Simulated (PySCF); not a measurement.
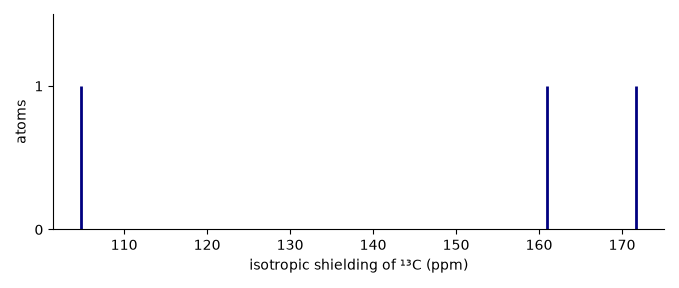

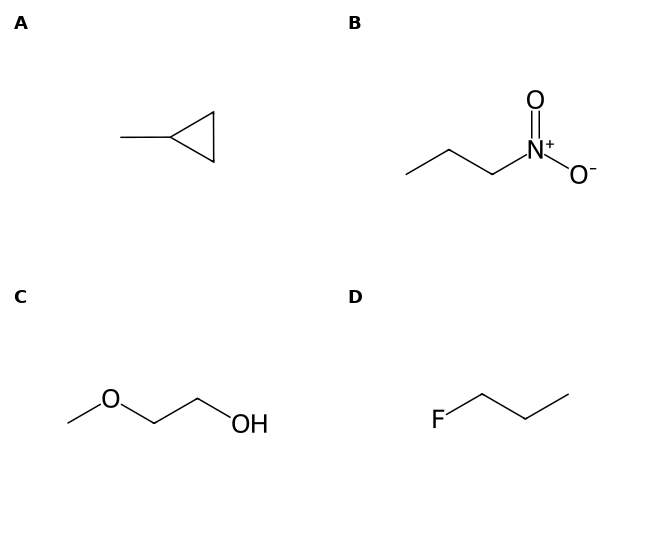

The sticks are computed shieldings of one of the molecules, for one fixed geometry (PBE0-D3(BJ)/def2-SVP) without averaging over rotations. Low shielding means a high chemical shift. Method: GIAO PBE0/IGLO-III NMR shielding, non-relativistic, gas phase (PySCF 2.14.0).

Question: Match the spectrum to a structure.

Answer: B, `CCC[N+](=O)[O-]`. Its 3 C atoms give lines at 104.8, 160.9, 171.7 ppm.

Time and hardware: 4 timed runs behind this (PBE0/IGLO-III NMR shielding) took 8.6 to 37 s of wall time each, on one thread of various AMD EPYC and Intel Xeon processors. Shared hosts.
